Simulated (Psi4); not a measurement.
**Energy and gradient calculation of AlH₃ (charge −1)**

- system: AlH₃, charge −1, multiplicity 2, SMILES [AlH3-]
- method: PBE/aug-cc-pVTZ, UKS (Psi4 1.11)

The geometry comes from this level: GFN2-xTB.

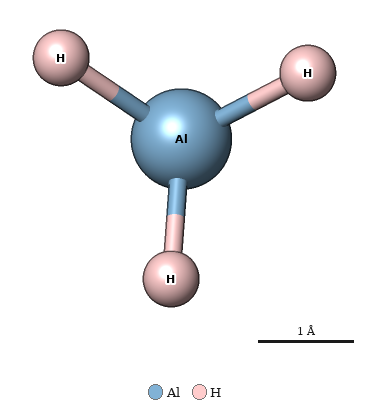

The structure (ball-and-stick view, seen on its broad side). Sticks mark near contacts. Bond lengths as drawn: Al–H 1.68 to 1.69 Å.

The input (input.json)
```
{
  "schema_name": "qcschema_input",
  "schema_version": 1,
  "molecule": {
    "schema_name": "qcschema_molecule",
    "schema_version": 2,
    "symbols": ["Al", "H", "H", "H"],
    "geometry": [-0.30435929, 0.86048679, -0.58063725, 0.89179955, 1.42498578, 2.31385626, -2.55133814, -1.29230811, 0.09543117, 1.96389788, -0.99316446, -1.82866907],
    "molecular_charge": -1,
    "molecular_multiplicity": 2,
    "fix_symmetry": "c1",
    "fix_com": true,
    "fix_orientation": true
  },
  "driver": "gradient",
  "model": {
    "method": "pbe",
    "basis": "aug-cc-pVTZ"
  },
  "keywords": {
    "reference": "uks",
    "puream": true,
    "e_convergence": 1e-09,
    "d_convergence": 1e-08,
    "scf_type": "pk",
    "dft_radial_points": 99,
    "dft_spherical_points": 590,
    "maxiter": 200,
    "scf_properties": ["MAYER_INDICES", "QUADRUPOLE", "DIPOLE"]
  }
}
```

Hardware: 1 thread of Intel Xeon (Granite Rapids), 64 GiB of memory available, shared host.

Launch command:
```bash
psi4 --qcschema input.json -n 1 --memory 1600MB
```

Output
```
Psi4 1.11 release

gradient() will perform analytic gradient computation.

   => Loading Basis Set <=

    Name: AUG-CC-PVTZ
    Role: ORBITAL
    Keyword: BASIS

         ---------------------------------------------------------
                                   SCF
                              UKS Reference
                        1 Threads,   1525 MiB Core
         ---------------------------------------------------------

  ==> Geometry <==

    Molecular point group: c1
    Full point group: C1

    Geometry (in Bohr), charge = -1, multiplicity = 2:

       Center              X                  Y                   Z               Mass
    ------------   -----------------  -----------------  -----------------  -----------------
         AL          -0.304359290000     0.860486790000    -0.580637250000    26.981538530000
         H            0.891799550000     1.424985780000     2.313856260000     1.007825032230
         H           -2.551338140000    -1.292308110000     0.095431170000     1.007825032230
         H            1.963897880000    -0.993164460000    -1.828669070000     1.007825032230

  Running in c1 symmetry.

  Rotational constants: A =      2.47179  B =      1.36391  C =      1.36348 [cm^-1]
  Rotational constants: A =  74102.54377  B =  40888.86269  C =  40876.20537 [MHz]
  Nuclear repulsion =   12.860409121465585

  Charge       = -1
  Multiplicity = 2
  Electrons    = 17
  Nalpha       = 9
  Nbeta        = 8

  ==> Algorithm <==

  SCF Algorithm Type is PK.
  DIIS enabled.
  MOM disabled.
  Fractional occupation disabled.
  Guess Type is SAD.
  Energy threshold   = 1.00e-09
  Density threshold  = 1.00e-08
  Integral threshold = 1.00e-12

  ==> Primary Basis <==

  Basis Set: AUG-CC-PVTZ
    Blend: AUG-CC-PVTZ
    Number of shells: 43
    Number of basis functions: 119
    Number of Cartesian functions: 134
    Spherical Harmonics?: true
    Max angular momentum: 3

  ==> DFT Potential <==

   => LibXC <=

    Version 7.1.2

   => Composite Functional: PBE <=

    PBE GGA Exchange-Correlation Functional

    Deriv               =              1
    GGA                 =           TRUE
    Meta                =          FALSE

    Exchange Hybrid     =          FALSE
    MP2 Hybrid          =          FALSE

   => Exchange Functionals <=

    1.0000     XC_GGA_X_PBE

   => Correlation Functionals <=

    1.0000     XC_GGA_C_PBE

   => LibXC Density Thresholds  <==

    XC_GGA_C_PBE:  1.00E-12
    XC_GGA_X_PBE:  1.00E-15

   => Molecular Quadrature <=

    Radial Scheme          =       TREUTLER
    Pruning Scheme         =           NONE
    Nuclear Scheme         =       TREUTLER

    Blocking Scheme        =         OCTREE
    BS radius alpha        =              1
    Pruning alpha          =              1
    Radial Points          =             99
    Spherical Points       =            590
    Total Points           =         228073
    Total Blocks           =           1683
    Max Points             =            256
    Max Functions          =            119
    Weights Tolerance      =       1.00E-15

  ==> Integral Setup <==

  Using in-core PK algorithm.
   Calculation information:
      Number of atoms:                   4
      Number of AO shells:              43
      Number of primitives:             97
      Number of atomic orbitals:       134
      Number of basis functions:       119

      Integral cutoff                 1.00e-12
      Number of threads:                 1

  Performing in-core PK
  Using 50986740 doubles for integral storage.
  We computed 447857 shell quartets total.
  Whereas there are 447931 unique shell quartets.

  ==> DiskJK: Disk-Based J/K Matrices <==

    J tasked:                  Yes
    K tasked:                   No
    wK tasked:                  No
    Memory [MiB]:             1029
    Schwarz Cutoff:          1E-12

  Cached 14.3% of DFT collocation blocks in 0.109 [GiB].

  Minimum eigenvalue in the overlap matrix is 6.8518933778E-04.
  Reciprocal condition number of the overlap matrix is 9.0667648146E-05.
    Using symmetric orthogonalization.

  ==> Pre-Iterations <==

  SCF Guess: Superposition of Atomic Densities via on-the-fly atomic UHF (no occupation information).

   -------------------------
    Irrep   Nso     Nmo
   -------------------------
     A        119     119
   -------------------------
    Total     119     119
   -------------------------

  ==> Iterations <==

                        Total Energy        Delta E     RMS |[F,P]|

   @UKS iter SAD:  -243.62084934919341   -2.43621e+02   0.00000e+00
   @UKS iter   1:  -243.91794504523929   -2.97096e-01   3.21299e-03 DIIS/ADIIS
   @UKS iter   2:  -243.81950481566111    9.84402e-02   3.72282e-03 DIIS/ADIIS
   @UKS iter   3:  -244.05948649176003   -2.39982e-01   3.42177e-04 DIIS/ADIIS
   @UKS iter   4:  -244.06238594870950   -2.89946e-03   1.33454e-04 DIIS/ADIIS
   @UKS iter   5:  -244.06266907527765   -2.83127e-04   4.91008e-05 DIIS
   @UKS iter   6:  -244.06270775409618   -3.86788e-05   8.80170e-06 DIIS
   @UKS iter   7:  -244.06270860482931   -8.50733e-07   1.20523e-06 DIIS
   @UKS iter   8:  -244.06270863784724   -3.30179e-08   2.59261e-07 DIIS
   @UKS iter   9:  -244.06270863968706   -1.83982e-09   9.58981e-08 DIIS
   @UKS iter  10:  -244.06270863991620   -2.29136e-10   1.38185e-08 DIIS
   @UKS iter  11:  -244.06270863992054   -4.34852e-12   2.29754e-09 DIIS
  Energy and wave function converged.

  ==> Post-Iterations <==

   Electrons on quadrature grid:
      Nalpha   =    8.9998413951 ; deviation = -1.586e-04
      Nbeta    =    7.9999997730 ; deviation = -2.270e-07
      Ntotal   =   16.9998411681 ; deviation = -1.588e-04

   @Spin Contamination Metric:   2.203100889E-03
   @S^2 Expected:                7.500000000E-01
   @S^2 Observed:                7.522031009E-01
   @S   Expected:                5.000000000E-01
   @S   Observed:                5.000000000E-01

    Orbital Energies [Eh]
    ---------------------

    Alpha Occupied:

       1A    -55.173394     2A     -3.709250     3A     -2.313842
       4A     -2.310561     5A     -2.310559     6A     -0.160158
       7A     -0.044142     8A     -0.044118     9A      0.034042

    Alpha Virtual:

      10A      0.093124    11A      0.094942    12A      0.094944
      13A      0.113493    14A      0.153365    15A      0.153375
      16A      0.162647    17A      0.162649    18A      0.163196
      19A      0.172915    20A      0.172919    21A      0.184631
      22A      0.257909    23A      0.257923    24A      0.265275
      25A      0.295721    26A      0.318627    27A      0.318646
      28A      0.326092    29A      0.326093    30A      0.334847
      31A      0.385648    32A      0.385859    33A      0.385871
      34A      0.395809    35A      0.395820    36A      0.406221
      37A      0.418770    38A      0.485908    39A      0.485921
      40A      0.497206    41A      0.497213    42A      0.501786
      43A      0.523623    44A      0.534681    45A      0.534698
      46A      0.536557    47A      0.570724    48A      0.674319
      49A      0.674395    50A      0.721643    51A      0.760214
      52A      0.760261    53A      0.913323    54A      0.921215
      55A      0.921255    56A      0.938119    57A      0.938158
      58A      0.942446    59A      0.955059    60A      0.955079
      61A      0.956063    62A      1.011335    63A      1.011383
      64A      1.040476    65A      1.040603    66A      1.066840
      67A      1.066846    68A      1.088538    69A      1.091294
      70A      1.167877    71A      1.176115    72A      1.176142
      73A      1.226322    74A      1.226324    75A      1.273162
      76A      1.273287    77A      1.290403    78A      1.293499
      79A      1.301894    80A      1.473373    81A      1.503051
      82A      1.516087    83A      1.516154    84A      1.628382
      85A      1.704682    86A      1.704917    87A      1.890725
      88A      1.891124    89A      2.388132    90A      2.638576
      91A      2.638586    92A      2.844633    93A      3.053619
      94A      3.053654    95A      3.608199    96A      3.819306
      97A      3.819308    98A      3.857313    99A      3.857334
     100A      3.869546   101A      3.880393   102A      3.901087
     103A      3.901164   104A      3.922001   105A      3.949095
     106A      3.973224   107A      3.973380   108A      3.980634
     109A      4.119057   110A      4.130111   111A      4.130293
     112A      4.180937   113A      4.181145   114A      4.183732
     115A      4.298231   116A      4.298448   117A      4.631012
     118A      4.631279   119A      5.126115

    Beta Occupied:

       1A    -55.171929     2A     -3.706961     3A     -2.309276
       4A     -2.308959     5A     -2.308957     6A     -0.150014
       7A     -0.039553     8A     -0.039530

    Beta Virtual:

       9A      0.082927    10A      0.104711    11A      0.104712
      12A      0.115289    13A      0.122976    14A      0.159730
      15A      0.159737    16A      0.177500    17A      0.177503
      18A      0.185041    19A      0.185046    20A      0.189187
      21A      0.201537    22A      0.274896    23A      0.275114
      24A      0.275134    25A      0.307265    26A      0.328110
      27A      0.328120    28A      0.335349    29A      0.335364
      30A      0.362181    31A      0.386526    32A      0.407380
      33A      0.407396    34A      0.412903    35A      0.412911
      36A      0.417831    37A      0.446639    38A      0.496916
      39A      0.496921    40A      0.510680    41A      0.515818
      42A      0.515835    43A      0.543090    44A      0.544503
      45A      0.544507    46A      0.554682    47A      0.589843
      48A      0.680450    49A      0.680517    50A      0.728702
      51A      0.772287    52A      0.772348    53A      0.916112
      54A      0.944238    55A      0.944279    56A      0.955919
      57A      0.955940    58A      0.960425    59A      0.974857
      60A      0.974891    61A      0.979387    62A      1.019841
      63A      1.019875    64A      1.047310    65A      1.047436
      66A      1.077354    67A      1.077364    68A      1.097318
      69A      1.100630    70A      1.180432    71A      1.186683
      72A      1.186715    73A      1.249407    74A      1.249407
      75A      1.278399    76A      1.278516    77A      1.295930
      78A      1.312556    79A      1.322989    80A      1.484178
      81A      1.519965    82A      1.539023    83A      1.539096
      84A      1.638769    85A      1.712324    86A      1.712551
      87A      1.898596    88A      1.899003    89A      2.409501
      90A      2.645503    91A      2.645509    92A      2.849500
      93A      3.060495    94A      3.060530    95A      3.616675
      96A      3.823878    97A      3.823880    98A      3.861863
      99A      3.861886   100A      3.873715   101A      3.884006
     102A      3.904980   103A      3.905054   104A      3.927550
     105A      3.953166   106A      3.978135   107A      3.978291
     108A      3.984676   109A      4.124406   110A      4.135769
     111A      4.135954   112A      4.185867   113A      4.186073
     114A      4.190552   115A      4.303131   116A      4.303348
     117A      4.637226   118A      4.637495   119A      5.133346

    Final Occupation by Irrep:
              A
    DOCC [     8 ]
    SOCC [     1 ]
    NA   [     9 ]
    NB   [     8 ]

  @UKS Final Energy:  -244.06270863992054

   => Energetics <=

    Nuclear Repulsion Energy =             12.8604091214655849
    One-Electron Energy =                -367.8076519905825421
    Two-Electron Energy =                 130.5692452214995569
    DFT Exchange-Correlation Energy =     -19.6847109923031311
    Empirical Dispersion Energy =           0.0000000000000000
    VV10 Nonlocal Energy =                  0.0000000000000000
    Total Energy =                       -244.0627086399205439

  UHF NO Occupations:
  HONO-2 :    7  A 1.9997124
  HONO-1 :    8  A 1.9994744
  HONO-0 :    9  A 1.0000000
  LUNO+0 :   10  A 0.0005256
  LUNO+1 :   11  A 0.0002876
  LUNO+2 :   12  A 0.0002876
  LUNO+3 :   13  A 0.0000005

Computation Completed

Properties will be evaluated at   0.000000,   0.000000,   0.000000 [a0]

Properties computed using the SCF density matrix

 Multipole Moments:

 ------------------------------------------------------------------------------------
     Multipole            Electronic (a.u.)      Nuclear  (a.u.)        Total (a.u.)
 ------------------------------------------------------------------------------------

 L = 1.  Multiply by 2.5417464519 to convert [e a0] to [Debye]
 Dipole X            :          3.8310869           -3.6523115            0.1787754
 Dipole Y            :        -10.8295262           10.3258415           -0.5036847
 Dipole Z            :          7.3086330           -6.9676659            0.3409671
 Magnitude           :                                                    0.6339696

 L = 2.  Multiply by 1.3450342976 to convert [e a0^2] to [Debye ang]
 Quadrupole XX       :        -32.7675294           12.3657771          -20.4017523
 Quadrupole XY       :          1.0972114           -0.7872199            0.3099915
 Quadrupole XZ       :         -0.7336390            0.5260899           -0.2075491
 Quadrupole YY       :        -35.4786806           14.3127081          -21.1659725
 Quadrupole YZ       :          2.0977783           -1.5051440            0.5926343
 Quadrupole ZZ       :        -33.7770487           13.0898835          -20.6871652
 Traceless XX        :          1.2402235           -0.8903458            0.3498777
 Traceless YY        :         -1.4709277            1.0565852           -0.4143425
 Traceless ZZ        :          0.2307042           -0.1662394            0.0644648

 ------------------------------------------------------------------------------------

  Mayer Bond Indices:

  Total Bond Index:
  Irrep: 1 Size: 4 x 4

                 1                   2                   3                   4

    1     0.00000000000000     0.97767455640773     0.97742578485949     0.97746185563001
    2     0.97767455640773     0.00000000000000     0.02809246853984     0.02809013794912
    3     0.97742578485949     0.02809246853984     0.00000000000000     0.02811262276094
    4     0.97746185563001     0.02809013794912     0.02811262276094     0.00000000000000

  Alpha Contribution:
  Irrep: 1 Size: 4 x 4

                 1                   2                   3                   4

    1     0.00000000000000     0.49814721345086     0.49798572593460     0.49800925664529
    2     0.49814721345086     0.00000000000000     0.01405669078759     0.01405622921041
    3     0.49798572593460     0.01405669078759     0.00000000000000     0.01406296959039
    4     0.49800925664529     0.01405622921041     0.01406296959039     0.00000000000000

  Beta Contribution:
  Irrep: 1 Size: 4 x 4

                 1                   2                   3                   4

    1     0.00000000000000     0.47952734295687     0.47944005892489     0.47945259898472
    2     0.47952734295687     0.00000000000000     0.01403577775226     0.01403390873871
    3     0.47944005892489     0.01403577775226     0.00000000000000     0.01404965317055
    4     0.47945259898472     0.01403390873871     0.01404965317055     0.00000000000000

  Atomic Valences:

 #  #
 Irrep: 1
      1:    2.932562196897226
      2:    1.033857162896696
      3:    1.033630876160277
      4:    1.033664616340075

	total time  =         16 seconds =       0.27 minutes

         ------------------------------------------------------------
                                   SCF GRAD
         ------------------------------------------------------------

  ==> Geometry <==

    Molecular point group: c1
    Full point group: C1

    Geometry (in Bohr), charge = -1, multiplicity = 2:

       Center              X                  Y                   Z               Mass
    ------------   -----------------  -----------------  -----------------  -----------------
         AL          -0.304359290000     0.860486790000    -0.580637250000    26.981538530000
         H            0.891799550000     1.424985780000     2.313856260000     1.007825032230
         H           -2.551338140000    -1.292308110000     0.095431170000     1.007825032230
         H            1.963897880000    -0.993164460000    -1.828669070000     1.007825032230

  Nuclear repulsion =   12.860409121465585

  ==> Basis Set <==

  Basis Set: AUG-CC-PVTZ
    Blend: AUG-CC-PVTZ
    Number of shells: 43
    Number of basis functions: 119
    Number of Cartesian functions: 134
    Spherical Harmonics?: true
    Max angular momentum: 3

  ==> DirectJKGrad: Integral-Direct SCF Gradients <==

    Gradient:                    1
    J tasked:                  Yes
    K tasked:                   No
    wK tasked:                  No
    Integrals threads:           1
    Schwarz Cutoff:          1E-12

  ==> DFT Potential <==

   => LibXC <=

    Version 7.1.2

   => Composite Functional: PBE <=

    PBE GGA Exchange-Correlation Functional

    Deriv               =              1
    GGA                 =           TRUE
    Meta                =          FALSE

    Exchange Hybrid     =          FALSE
    MP2 Hybrid          =          FALSE

   => Exchange Functionals <=

    1.0000     XC_GGA_X_PBE

   => Correlation Functionals <=

    1.0000     XC_GGA_C_PBE

   => LibXC Density Thresholds  <==

    XC_GGA_C_PBE:  1.00E-12
    XC_GGA_X_PBE:  1.00E-15

   => Molecular Quadrature <=

    Radial Scheme          =       TREUTLER
    Pruning Scheme         =           NONE
    Nuclear Scheme         =       TREUTLER

    Blocking Scheme        =         OCTREE
    BS radius alpha        =              1
    Pruning alpha          =              1
    Radial Points          =             99
    Spherical Points       =            590
    Total Points           =         228073
    Total Blocks           =           1683
    Max Points             =            256
    Max Functions          =            119
    Weights Tolerance      =       1.00E-15

  -Total Gradient:
     Atom            X                  Y                   Z
    ------   -----------------  -----------------  -----------------
       1       -0.007470590793     0.021331370994    -0.014261647229
       2        0.002307311408    -0.007463495022     0.004251422747
       3        0.003003135237    -0.006913832915     0.004823903084
       4        0.002160212867    -0.006953963850     0.005186608595

	total time  =          9 seconds =       0.15 minutes

    Psi4 run time: 0:00:25.13
```

File result.json
```
{
 "driver": "gradient",
 "model": {
  "method": "pbe",
  "basis": "aug-cc-pVTZ"
 },
 "success": true,
 "return_result": [-0.007470590793475257, 0.02133137099385679, -0.014261647228648103, 0.002307311408323909, -0.007463495022363594, 0.004251422747464623, 0.0030031352373310755, -0.006913832915089249, 0.00482390308391727, 0.00216021286730092, -0.006953963849873623, 0.005186608594872487],
 "properties": {
  "calcinfo_nbasis": 119,
  "calcinfo_nmo": 119,
  "calcinfo_nalpha": 9,
  "calcinfo_nbeta": 8,
  "calcinfo_natom": 4,
  "nuclear_repulsion_energy": 12.860409121465585,
  "return_energy": -244.06270863992054,
  "return_gradient": [-0.007470590793475257, 0.02133137099385679, -0.014261647228648103, 0.002307311408323909, -0.007463495022363594, 0.004251422747464623, 0.0030031352373310755, -0.006913832915089249, 0.00482390308391727, 0.00216021286730092, -0.006953963849873623, 0.005186608594872487],
  "scf_one_electron_energy": -367.80765199058254,
  "scf_two_electron_energy": 130.56924522149956,
  "scf_xc_energy": -19.68471099230313,
  "scf_dipole_moment": [0.17877540825517801, -0.5036846710034073, 0.34096711263055646],
  "scf_total_energy": -244.06270863992054,
  "scf_total_gradient": [-0.007470590793475257, 0.02133137099385679, -0.014261647228648103, 0.002307311408323909, -0.007463495022363594, 0.004251422747464623, 0.0030031352373310755, -0.006913832915089249, 0.00482390308391727, 0.00216021286730092, -0.006953963849873623, 0.005186608594872487],
  "scf_iterations": 11
 }
}
```

Summary

```json
{"quantity": "outcome", "value": "converged"}
{"quantity": "total energy", "value": "−244.062709 hartree"}
{"quantity": "basis functions", "value": "119"}
{"quantity": "largest force", "value": "1.374 eV/Å"}
{"quantity": "⟨S²⟩", "value": "0.752"}
{"quantity": "wall time", "value": "26 s"}
{"quantity": "peak memory", "value": "0.9 GiB"}
```

Also noted for this run: unbound anion.
